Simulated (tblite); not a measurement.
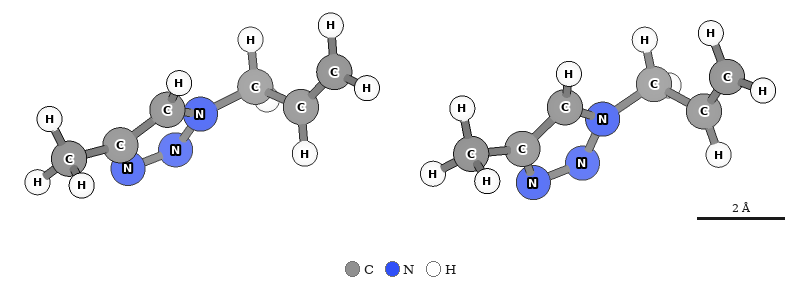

Two geometries of C6H9N3, drawn at one scale. One is the start of a relaxation, the other its converged end. A ball-and-stick model, seen from a free direction.

These are results of GFN2-xTB geometry optimisation, gas phase (tblite 0.8.0), not measurements. 

Q: Which geometry has the lower energy?

A: The left one is the relaxed one. After 94 geometry steps the energy has fallen by 0.491 eV. The largest move after the best rigid fit is that of an H atom, 0.57 Å. Largest moves by element: H 0.57 Å, N 0.37 Å, C 0.22 Å. Among the contacts that change: N–N 1.323 → 1.279 Å, C–H 1.126 → 1.089 Å, C–N 1.322 → 1.351 Å, C–C 1.521 → 1.500 Å. Among the angles between lasting bonds that change: C–C–C 114.1° → 124.1°, C–N–N 130.4° → 121.9°, C–N–C 120.6° → 128.2°. Groups turn about C–N by about 25°.
